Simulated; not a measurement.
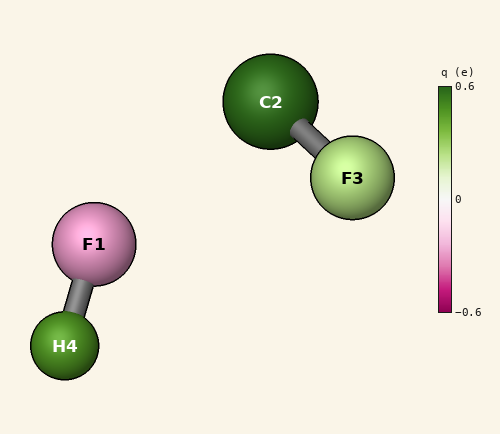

Atoms are coloured by their Mulliken charges. Charge +1, singlet. The geometry was computed by an optimisation with PBE0-D4/def2-TZVP. No frequency run is at hand to confirm it as a minimum. Method: RKS PBE0-D4/def2-TZVP.

Give the Mulliken charges atom by atom.

```
atom  value (e)
  F1      −0.30
  C2       0.58
  F3       0.25
  H4       0.47
```

Mulliken values depend strongly on the basis set and can even reverse the polarity of a bond.

The PBE0-D4/def2-TZVP run behind this (4 atoms in its input) took 5.5 s on 2 threads of Arm Neoverse V2. The host was shared with other jobs. The program was a development build.
